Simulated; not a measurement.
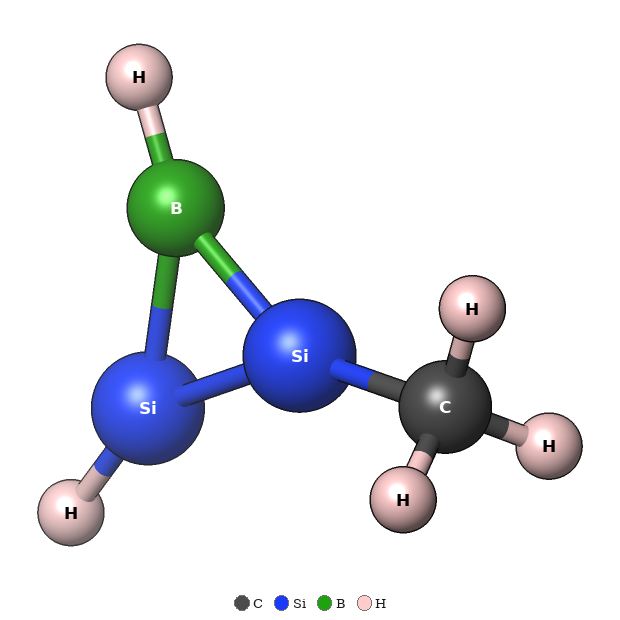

The geometry was computed by an optimisation with PBE-D4/def2-SVP. No frequency run is at hand to confirm it as a minimum. Level of theory: RKS PBE-D4/def2-SVP.

**Estimate the dispersion correction.**

−20.9 kJ/mol.

**Estimate the dipole moment.**

2.29 D.

Timing: the run behind this (9 atoms in its input) took 17 s (wall time) on 2 threads of Arm Neoverse V1. The host was shared with other jobs. The program was a development build.
